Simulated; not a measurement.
# AlO: a trial structure relaxed, part 4 of 4

Where does AlO go from the start given, litharge type (P4/nmm, No. 129)?

DFT PBE, scalar-relativistic, plane waves, PAW.

## (8) Probe: one point at the start (the lower structure)

File input.yaml:

```yaml
crystal:
  lattice:
    - [-1.6411684484, 1.8811813758, 4.1739930431]
    - [1.6411684484, -1.8811813758, 4.1739930431]
    - [1.6411684484, 1.8811813758, -4.1739930431]
  atoms:
    - { symbol: Al, position: [0.3444243652, 0.8444243652, 0.5] }
    - { symbol: Al, position: [0.6555756348, 0.1555756348, 0.5] }
    - { symbol: O, position: [0.2284682005, 0.2284682005, 0.0] }
    - { symbol: O, position: [0.7715317995, 0.7715317995, 0.0] }
basis:
  ecutwfc: 420
kpoints:
  mp_grid: { grid: [8, 8, 8] }
hamiltonian:
  xc: pbe
scf:
  occupations: { method: gaussian, width: 0.1 }
  lower_state_search: "off"
output:
  forces: true
  stress: true
  eigenvalues: true
```

The run is started by

```sh
> dft run input.yaml --threads 1 --pin off --max-ram 2560MiB --backend cpu --events-out ev --progress --plain --runs-dir out
```

The log of the run (excerpt; [...] marks lines left out):

```text
Warning: RAYON_NUM_THREADS=1 ignored (pool sized by the plan → 1); use --threads N
[...]
Pseudopotentials: kind: paw
Pseudopotential: Al, paw, valence charge 3, recommended cutoff 420 eV (normal), Al.paw
Pseudopotential: O, paw, valence charge 6, recommended cutoff 420 eV (normal), O.paw
Functional definition: PBE
[...]
Crystal: 4 atoms, lattice volume = 51.546 Å³
[...]
  atom   3  O     -0.00000000    -0.00000000     0.00070264
  atom   4  O      0.00000000     0.00000000    -0.00070264
[...]
--- Stress (GPa, compression-positive) ---
        0.011196      -0.000000      -0.000000
       -0.000000       0.039641       0.000000
       -0.000000       0.000000      -0.000199
  P = ⅓ Tr σ = 0.0169 GPa (0.169 kbar)
--- Band table (eV; the first three rows and the last of 95) ---
  k-point 0: bands = ["-14.5548", "-11.9995", "-1.2572", "-0.1555", "0.1599", "2.3375", "2.9118", "3.0041", "3.2488", "11.5544", "11.5691", "12.4813", "13.5684"]
[...]
```

It took 1.9 s on 1 thread of Intel Xeon 6975P-C (Granite Rapids), shared host; peak memory 0.38 GiB.

Read-out: pressure 0.0 GPa, largest force 0.01 eV/Å, gap on this mesh 2.15 eV. By this gap the next run takes a mesh of 12×12×12 and a smearing of 0.02 eV.

## (9) Relaxing cell and atoms (the lower structure)

Edit input.yaml of step 8 so:

```diff
@@ -13,3 +13,3 @@
 kpoints:
-  mp_grid: { grid: [8, 8, 8] }
+  mp_grid: { grid: [12, 12, 12] }
 hamiltonian:
@@ -17,4 +17,3 @@
 scf:
-  occupations: { method: gaussian, width: 0.1 }
-  lower_state_search: "off"
+  occupations: { method: gaussian, width: 0.02 }
 output:
@@ -23 +22,6 @@
   eigenvalues: true
+relax:
+  adjacent_minimum: "off"
+  f_tol: 0.01
+  max_steps: 80
+  cell: { stress_tol: 0.05 }
```

The run is started by

```sh
> dft run input.yaml --threads 1 --pin off --max-ram 2560MiB --backend cpu --events-out ev --progress --plain --runs-dir out
```

The log of the run:

```text
Warning: RAYON_NUM_THREADS=1 ignored (pool sized by the plan → 1); use --threads N
[... 9 set-up lines as earlier in the session ...]
Crystal: 4 atoms, lattice volume = 51.546 Å³
Basis set: ecut = 420 eV, 1003 PW (Γ), exchange–correlation on 72×72×72 points (8 copies of the dense FFT grid, shifted against one another)
Bands: 13, of which v1, the nominal top of the filled ones, is band 9 counted from 1 (8 counted from 0)
Symmetry: 8 space group operations
Space group: Immm (ITA 71), of the structure as read, at distance tolerance 3.7e-5 Å
k-points: 280 of 1728
[... 8 set-up lines as earlier in the session ...]
SCF iter   1: F=—  HF=-2214.160291 eV  |F-HF|=—  |Δ(HF+E_count)|=         —  Δρ=3.78e-3  dr2=1.34e-2  ethr=1.77e-3  ⟨swp⟩=6.4  Hψ=24349  notcnv=0
preconditioner: auto → none  [insulator: Δε(μ)=2.087 eV  Ē_g=14.013 eV  σ=0.020 eV  W_gap=1.00  n_scr=10 (ndim 8)  ℏωp=21.9 eV  f_vac=0.000  D(μ)=0.00/eV (n_scr^D=0)  ε∞_Penn≈3.5]
SCF iter   2: F=—  HF=-2214.163533 eV  |F-HF|=—  |Δ(HF+E_count)|=   3.24e-3  Δρ=1.80e-3  dr2=2.75e-3  ethr=7.44e-5  ⟨swp⟩=2.1  Hψ=7274  notcnv=0
SCF iter   3: F=—  HF=-2214.166367 eV  |F-HF|=—  |Δ(HF+E_count)|=   2.83e-3  Δρ=1.66e-3  dr2=1.12e-3  ethr=1.53e-5  ⟨swp⟩=2.2  Hψ=6781  notcnv=0
SCF iter   4: F=—  HF=-2214.166180 eV  |F-HF|=—  |Δ(HF+E_count)|=   1.87e-4  Δρ=2.30e-4  dr2=2.28e-5  ethr=6.24e-6  ⟨swp⟩=2.0  Hψ=6581  notcnv=0
SCF iter   5: F=—  HF=-2214.166232 eV  |F-HF|=—  |Δ(HF+E_count)|=   5.22e-5  Δρ=4.04e-5  dr2=5.88e-7  ethr=1.27e-7  ⟨swp⟩=2.0  Hψ=6298  notcnv=0
SCF iter   6: F=-2214.166233 eV  HF=-2214.166233 eV  |F-HF|=2.75e-8  |Δ(HF+E_count)|=   7.20e-7  Δρ=4.69e-6  dr2=9.07e-9  ethr=5.56e-10  ⟨swp⟩=6.9  Hψ=19681  notcnv=0
SCF 1 converged in 6 iterations: F = -2214.166233 eV  dr2 = 9.07e-9
relax step   1: F+E_penalty+E_count = -2214.16623269 eV  Δ(F+E_penalty+E_count) = +0.000e0 eV  max|allowed force component| = 1.176e-2 eV/Å  Δτ_max = 0.0000 Å  P = +0.017 GPa  Ω = 51.546 Å³  (6 SCF iters, dr2 threshold 1.00e-7 eV, accepted)
Crystal: 4 atoms, lattice volume = 51.539 Å³
[... 2 set-up lines as earlier in the session ...]
iter 1 solved again at ethr=2.85e-9 eV; its pass at ethr=3.10e-3 eV (dr2=5.13e-7 eV) is discarded
SCF iter   1: F=—  HF=-2214.166258 eV  |F-HF|=—  |Δ(HF+E_count)|=         —  Δρ=3.35e-5  dr2=5.12e-7  ethr=2.85e-9  ⟨swp⟩=2.7  Hψ=23677  notcnv=0
preconditioner: auto → none  [insulator: Δε(μ)=2.104 eV  Ē_g=14.038 eV  σ=0.020 eV  W_gap=1.00  n_scr=10 (ndim 8)  ℏωp=21.9 eV  f_vac=0.028  D(μ)=0.00/eV (n_scr^D=0)  ε∞_Penn≈3.4]
SCF iter   2: F=—  HF=-2214.166261 eV  |F-HF|=—  |Δ(HF+E_count)|=   2.96e-6  Δρ=1.94e-5  dr2=1.08e-7  ethr=2.85e-9  ⟨swp⟩=3.0  Hψ=5666  notcnv=0
SCF iter   3: F=—  HF=-2214.166261 eV  |F-HF|=—  |Δ(HF+E_count)|=   5.48e-8  Δρ=1.18e-5  dr2=5.53e-8  ethr=6.01e-10  ⟨swp⟩=2.0  Hψ=6130  notcnv=0
SCF iter   4: F=-2214.166261 eV  HF=-2214.166261 eV  |F-HF|=5.23e-10  |Δ(HF+E_count)|=   1.21e-8  Δρ=1.80e-6  dr2=1.24e-9  ethr=4.80e-11  ⟨swp⟩=3.0  Hψ=15393  notcnv=0
SCF 2 converged in 4 iterations: F = -2214.166261 eV  dr2 = 1.24e-9
relax step   2: F+E_penalty+E_count = -2214.16626135 eV  Δ(F+E_penalty+E_count) = -2.866e-5 eV  max|allowed force component| = 4.994e-4 eV/Å  Δτ_max = 0.0005 Å  P = +0.027 GPa  Ω = 51.539 Å³  energy of the carried Pulay correction = +2.386e-5 eV  (4 SCF iters, dr2 threshold 8.64e-9 eV, accepted)
[... 1 set-up line as earlier in the session ...]
iter 1 solved again at ethr=1.45e-8 eV; its pass at ethr=3.10e-3 eV (dr2=2.62e-6 eV) is discarded
SCF iter   1: F=—  HF=-2214.166237 eV  |F-HF|=—  |Δ(HF+E_count)|=         —  Δρ=2.83e-6  dr2=2.81e-9  ethr=1.45e-8  ⟨swp⟩=3.5  Hψ=35730  notcnv=0
preconditioner: auto → none  [insulator: Δε(μ)=2.104 eV  Ē_g=14.038 eV  σ=0.020 eV  W_gap=1.00  n_scr=10 (ndim 8)  ℏωp=21.9 eV  f_vac=0.029  D(μ)=0.00/eV (n_scr^D=0)  ε∞_Penn≈3.4]
SCF iter   2: F=—  HF=-2214.166240 eV  |F-HF|=—  |Δ(HF+E_count)|=   2.94e-6  Δρ=2.10e-6  dr2=1.70e-9  ethr=1.56e-11  ⟨swp⟩=2.7  Hψ=7137  notcnv=0
SCF iter   3: F=—  HF=-2214.166240 eV  |F-HF|=—  |Δ(HF+E_count)|=  2.92e-10  Δρ=7.21e-7  dr2=1.31e-10  ethr=9.43e-12  ⟨swp⟩=2.3  Hψ=5899  notcnv=0
SCF iter   4: F=—  HF=-2214.166240 eV  |F-HF|=—  |Δ(HF+E_count)|=  2.91e-10  Δρ=3.03e-7  dr2=4.04e-11  ethr=1.00e-12  ⟨swp⟩=5.2  Hψ=14825  notcnv=0
SCF iter   5: F=-2214.166240 eV  HF=-2214.166240 eV  |F-HF|=1.36e-12  |Δ(HF+E_count)|=  1.82e-12  Δρ=1.01e-7  dr2=4.01e-12  ethr=1.00e-12  ⟨swp⟩=4.0  Hψ=11741  notcnv=0
SCF 3 converged in 5 iterations: F = -2214.166240 eV  dr2 = 4.01e-12
relax step   3: F+E_penalty+E_count = -2214.16624000 eV  Δ(F+E_penalty+E_count) = +2.135e-5 eV  max|allowed force component| = 5.257e-4 eV/Å  Δτ_max = 0.0000 Å  P = +0.026 GPa  Ω = 51.539 Å³  stress off target by 3.85e-2 GPa  SCF on the basis re-selected at this cell (its energy is not comparable with the rows above)  (5 SCF iters)
basis re-selected at this cell: Δ(F+E_penalty+E_count) = +2.135e-5 eV, ΔP = -0.001 GPa vs the last step (what re-selecting the basis moved, of the pressure what is left beyond the Pulay correction that the steps carried, after the strain that the cell walked since its last selection, with what the two solves' SCF thresholds leave and, on support functions, any second-order correction that the steps lacked; it is no measure of the basis error at this ecutwfc). This SCF's stress stands 3.85e-2 GPa from its target on what of the cell is left free (relax.cell.stress_tol is 5.00e-2 GPa) and its largest allowed force component is 5.26e-4 eV/Å (relax.f_tol is 1.00e-2 eV/Å): within both
SCF converged after 5 iterations
Free energy (F): -2214.166240 eV
Harris-Foulkes:  -2214.166240 eV  (|F-HF|=1.36e-12)
Internal energy: -2214.166240 eV  (E = F + TS)
E sigma→0 (E₀):  -2214.166240 eV
Fermi energy:    7.457797 eV
--- Per-component energies (eV) ---
  E_band       = -32.317033
  E_kinetic    = 404.977422
  E_local      = -1028.410899  (includes V_loc(G=0)·N_el)
  E_nonlocal   = 115.240567
  E_hartree    = 402.362761
  E_xc         = -229.195892
  E_vxc        = -249.151174  (∫ρ·V_xc dr)
  E_paw        = -1251.644951  (= ΣΔE_a)
  E_vpaw       = -79.703501  (= ΣTr[D̂ρ^β])
  E_aug_tail   = 0.004976  (compensation charges beyond the density's cutoff)
  E_ewald      = -627.500224
  E_smearing   = -0.000000  (= −TS)
  E_closure    = -0.000000  (closes the sum)
  Σ components = -2214.166240   (vs F -2214.166240, Δ=0.00e0)
--- Forces (eV/Å), atoms counted from 1 ---
  atom   1  Al     0.00000000    -0.00000000     0.00052566
  atom   2  Al     0.00000000     0.00000000    -0.00052566
  atom   3  O      0.00000000    -0.00000000    -0.00040725
  atom   4  O      0.00000000     0.00000000     0.00040725
  max |Σ_I F_I| component: 6.94e-18 eV/Å
--- Stress (GPa, compression-positive) ---
        0.020499      -0.000000      -0.000000
       -0.000000       0.038455       0.000000
       -0.000000       0.000000       0.019158
  P = ⅓ Tr σ = 0.0260 GPa (0.260 kbar)
--- Band table (eV; the first three rows and the last of 280) ---
  k-point 0: bands = ["-14.5519", "-11.9957", "-1.2537", "-0.1514", "0.1615", "2.3397", "2.9100", "3.0085", "3.2534", "11.5533", "11.5736", "12.4853", "13.5690"]
  k-point 1: bands = ["-14.4707", "-12.0797", "-1.1950", "-0.1402", "0.2890", "2.1635", "2.3698", "3.1211", "3.4852", "11.1514", "11.9187", "12.8109", "13.3008"]
  k-point 2: bands = ["-14.2391", "-12.2970", "-1.2897", "0.1291", "0.7031", "1.0983", "2.1069", "3.1840", "3.8510", "10.4865", "12.3108", "12.8273", "13.9911"]
  k-point 279: bands = ["-14.5035", "-12.0145", "-1.3270", "-1.2979", "-0.1905", "2.6103", "3.0181", "3.3122", "6.0661", "9.5829", "11.1060", "13.3153", "15.1738"]
--- Relaxed structure (2 steps of the walk, 2 accepted, 1 SCFs on fresh bases) ---
  F+E_penalty+E_count = -2214.16624000 eV   max|allowed force component| = 5.257e-4 eV/Å   (the final SCF, on the basis selected at the relaxed cell)
  cell:  # Å, volume = 51.5385 Å³
    - [-1.6410102503606203, 1.8811149182531308, 4.173930804939789]
    - [1.6410102503606203, -1.8811149182531308, 4.173930804939789]
    - [1.6410102503606203, 1.8811149182531308, -4.173930804939789]
  atoms:
    - { symbol: Al, position: [0.3444785369376563, 0.8444785369376562, 0.5] }
    - { symbol: Al, position: [0.6555214630623436, 0.15552146306234377, 0.49999999999999994] }
    - { symbol: O, position: [0.228478378710064, 0.228478378710064, 2.1537159266494144e-21] }
    - { symbol: O, position: [0.771521621289936, 0.771521621289936, 1.3561969004798033e-20] }
```

It took 18 s on 1 thread of Intel Xeon 6975P-C (Granite Rapids), shared host; peak memory 0.51 GiB.

Step by step:

| step | E - E(step 1) (eV/cell) | largest force component (eV/Å) | pressure (GPa) | volume (Å³) |
| --- | --- | --- | --- | --- |
| 1 | 0.0000 | 0.0118 | 0.02 | 51.55 |
| 2 | 0.0000 | 0.0005 | 0.03 | 51.54 |
| 3 | 0.0000 | 0.0005 | 0.03 | 51.54 |

Step 1 is the start. Step 3 repeats the geometry before it on a plane-wave basis chosen anew for that cell, so its energy need not be comparable with the rows above.

Lengths and angles in the start's conventional setting:

|  | before | after | change |
| --- | --- | --- | --- |
| a (Å) | 3.282 | 3.282 | 0.0 % |
| b (Å) | 3.762 | 3.762 | 0.0 % |
| c (Å) | 8.348 | 8.348 | 0.0 % |
| volume (Å³/atom) | 12.89 | 12.88 | 0.0 % |
| shortest distance (Å) | 1.905 | 1.905 | 0.0 % |
| space group (0.01 Å) | Immm | Immm | same |

The run keeps the 8 symmetry operations of the start, so it could not have lowered the symmetry.

## (10) Results

What follows sums up all 4 parts.

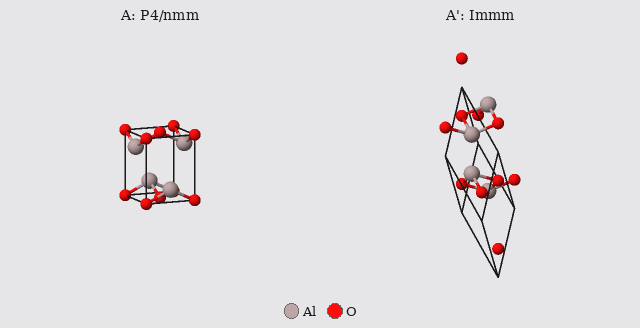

The relaxed structures, one cell each, at one scale.

Formation energies count from the elements, computed with the same settings in runs not shown here.

| candidate | start | space group at the end | atoms | volume (Å³/atom) | energy above the lowest (meV/atom) | gap on the mesh (eV) | formation energy (eV/atom) |
| --- | --- | --- | --- | --- | --- | --- | --- |
| A' | from a rattle test | Immm | 4 | 12.88 | 0.0 | 2.10 | -2.305 |
| A | litharge type (P4/nmm, No. 129) | P4/nmm | 4 | 12.96 | 397.8 | 0.00 | -1.908 |

What this shows: A' (Immm) is lowest, 398 meV/atom under A. The ranking holds among these candidates alone. With -2.31 eV/atom the lowest lies under the elements, which doesn't yet make it stable against other compounds of them. The final runs have no spin polarisation, so no magnetic state was tried and one may lie lower.
